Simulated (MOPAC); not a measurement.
# ZnN2H4 (SMILES [NH2][Zn][NH2]) at AM1

Wanted: a geometry optimisation of ZnN2H4. 

The results are computed with MOPAC 23.2.5.

11 further runs of the same task are left out: 11 set aside as unsound or not needed.

## 1. The system as given

ZnN2H4: 7 atoms, total charge 0, spin state singlet. As SMILES, `[NH2][Zn][NH2]`. All atoms were displaced at random from a relaxed shape. The run starts from this shape.

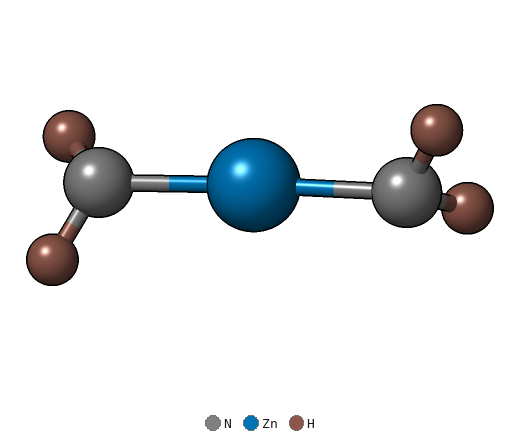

Viewed from a chosen angle; nitrogen grey, zinc blue, hydrogen brown.

## 2. A structure relaxation at AM1

Input file h4n2zn.mop:

```
AM1 DISP GNORM=0.01 CYCLES=300 MULLIK PRECISE AUX(PRECISION=9) THREADS=1

[NH2][Zn][NH2]
N     -1.435573 1    -0.154844 1    -1.092330 1
Zn     0.033276 1     0.004940 1    -0.046811 1
N      1.583952 1     0.118336 1     0.836873 1
H     -2.310644 1    -0.403279 1    -0.645920 1
H     -1.606746 1     0.558593 1    -1.757945 1
H      2.146100 1    -0.726885 1     0.967391 1
H      1.593628 1     0.622148 1     1.742269 1
```

Started as:

```bash
$ mopac h4n2zn.mop
```

h4n2zn.out:

```text
MOPAC v23.2.5
AM1 CALCULATION RESULTS
[...]
 *  GNORM      - EXIT WHEN GRADIENT NORM DROPS BELOW 0.010
[...]
           Empirical Formula: H4 N2 Zn  =     7 atoms
      MOLECULAR POINT GROUP   :   C1
[...]
 CYCLE:     1 TIME:   0.000 TIME LEFT:  2.00D  GRAD.:    93.425 HEAT:  49.60560
[...]
 CYCLE:    42 TIME:   0.000 TIME LEFT:  2.00D  GRAD.:     0.009 HEAT:  44.88429
[...]
     SCF FIELD WAS ACHIEVED
[...]
                              SUM =         44.88429 KCAL/MOL = FINAL HEAT OF FORMATION
          TOTAL ENERGY            =       -498.92422 EV
          ELECTRONIC ENERGY       =      -1094.58963 EV
          CORE-CORE REPULSION     =        595.66541 EV
          COSMO AREA              =         87.64 SQUARE ANGSTROMS
          COSMO VOLUME            =         62.66 CUBIC ANGSTROMS
          GRADIENT NORM           =          0.00934          =       0.00353 PER ATOM
          IONIZATION POTENTIAL    =          9.508514 EV
          HOMO LUMO ENERGIES (EV) =         -9.509  1.471
          NO. OF FILLED LEVELS    =          8
          MOLECULAR WEIGHT        =         97.4250         POINT GROUP:  D2d
[...]
                             CARTESIAN COORDINATES
   1    N       -1.482560135    -0.051122478    -1.041028654
   2   Zn        0.032979470    -0.002346592    -0.052456480
   3    N        1.548511842     0.046539035     0.936119943
   4    H       -2.290184431    -0.543774756    -0.772563316
   5    H       -1.583710977     0.411762920    -1.902736535
   6    H        2.279864117    -0.603936256     0.841048294
   7    H        1.726034677     0.726201419     1.624293048
           Empirical Formula: H4 N2 Zn  =     7 atoms
      MOLECULAR POINT GROUP   :   D2d
[...]
              NET ATOMIC CHARGES AND DIPOLE CONTRIBUTIONS
  ATOM NO.   TYPE          CHARGE      No. of ELECS.   s-Pop       p-Pop
    1          N          -0.656340        5.6563     1.48781     4.16853
    2         Zn           0.637677        1.3623     0.62170     0.74063
    3          N          -0.656341        5.6563     1.48781     4.16853
    4          H           0.168751        0.8312     0.83125
    5          H           0.168750        0.8313     0.83125
    6          H           0.168752        0.8312     0.83125
    7          H           0.168751        0.8312     0.83125
 DIPOLE           X         Y         Z       TOTAL
 POINT-CHG.     0.000    -0.001    -0.000     0.001
 HYBRID         0.000    -0.001    -0.000     0.001
 SUM            0.000    -0.001    -0.000     0.001
[...]
 * JOB ENDED NORMALLY *
[...]
```

It took 0.1 s on 1 thread of Arm Neoverse N1, shared host.

The path in brief:

| step | energy from the first frame kept (eV) | largest force (eV/Å) |
| --- | --- | --- |
| 0 | 0.0000 | 2.9514 |
| 2 | -0.0727 | 2.3350 |
| 4 | -0.1319 | 1.0210 |
| 6 | -0.1523 | 0.2517 |
| 8 | -0.1766 | 0.5411 |
| 10 | -0.1947 | 0.1492 |
| 12 | -0.2005 | 0.1063 |
| 14 | -0.2030 | 0.0437 |
| 16 | -0.2033 | 0.0315 |
| 18 | -0.2038 | 0.0833 |
| 20 | -0.2043 | 0.0333 |
| 22 | -0.2044 | 0.0289 |
| 24 | -0.2046 | 0.0263 |
| 26 | -0.2046 | 0.0213 |
| 28 | -0.2047 | 0.0165 |
| 30 | -0.2047 | 0.0015 |
| 32 | -0.2047 | 0.0010 |
| 34 | -0.2047 | 0.0005 |
| 36 | -0.2047 | 0.0011 |
| 38 | -0.2047 | 0.0033 |
| 40 | -0.2047 | 0.0002 |
| 41 | -0.2047 | 0.0002 |

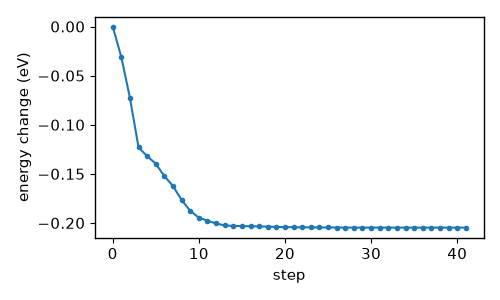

Energy along the run.

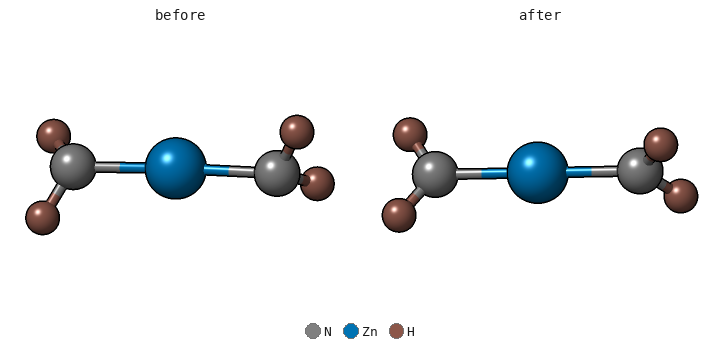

Before and after, at one scale.

After the run. Bond lengths: N1–Zn2 1.810 Å, Zn2–N3 1.810 Å, N1–H4 0.983 Å, N1–H5 0.983 Å, N3–H6 0.983 Å, N3–H7 0.983 Å. Angles: N1–Zn2–N3 180.0°, Zn2–N1–H4 123.5°, Zn2–N1–H5 123.5°, Zn2–N3–H6 123.5°, Zn2–N3–H7 123.5°, H4–N1–H5 113.0°, H6–N3–H7 113.0°.

## 3. Summary of results

Level: AM1.

| quantity | value |
| --- | --- |
| total energy at the end | -18.33513 Eh |
| dipole moment | 0.00 D |
| HOMO energy | -9.51 eV |
| LUMO energy | 1.47 eV |
| HOMO–LUMO gap | 10.98 eV |
| heat of formation | 44.9 kcal/mol |

What this shows: At the final geometry: Bond lengths: N1–Zn2 1.810 Å, Zn2–N3 1.810 Å, N1–H4 0.983 Å, N1–H5 0.983 Å, N3–H6 0.983 Å, N3–H7 0.983 Å. Angles: N1–Zn2–N3 180.0°, Zn2–N1–H4 123.5°, Zn2–N1–H5 123.5°, Zn2–N3–H6 123.5°, Zn2–N3–H7 123.5°, H4–N1–H5 113.0°, H6–N3–H7 113.0°. The optimisation took 41 steps and changed the energy by -0.205 eV. Mulliken charges run from -0.85 on N3 to +0.89 on Zn2.
